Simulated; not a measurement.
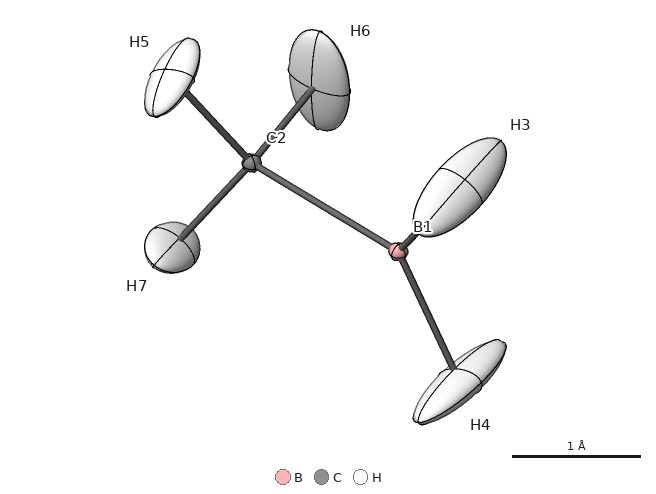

Displacement ellipsoids at the 50 % level, from the internal vibrations of the free molecule (harmonic, no overall translation or rotation; no half-axis is drawn under 0.075 Å). Vibrations computed with RKS PBE0-D4/def2-TZVP. Temperature: 600 K.

Question: Which atom has the largest mean-square displacement?

Answer: H3, H4, with U_eq = 0.0585 Å².

Question: Does H3 move more along its bond or across it?

Answer: Across it: the root-mean-square amplitude is 0.080 Å along the bond and up to 0.387 Å across, since bending and torsion are softer than stretching.

List U_eq and the three principal root-mean-square amplitudes for each kind of atom.

| atom | U_eq (Å²) | rms amplitudes (Å) |
| --- | --- | --- |
| B1 | 0.00066 | 0.022, 0.022, 0.032 |
| C2 | 0.00068 | 0.024, 0.025, 0.029 |
| H3, H4 | 0.0585 | 0.079, 0.139, 0.387 |
| H5, H7 | 0.0274 | 0.072, 0.137, 0.241 |
| H6 | 0.0491 | 0.073, 0.182, 0.330 |

Cost: the PBE0-D4/def2-TZVP vibrational analysis behind this (7 atoms in its input) needed 38 s of wall time on 2 threads (processor not recorded). Launch command: `dft run in.yaml --threads 2 --pin off --events-out ev --progress --plain --max-ram 32768MiB --backend cpu`. The program was a development build.
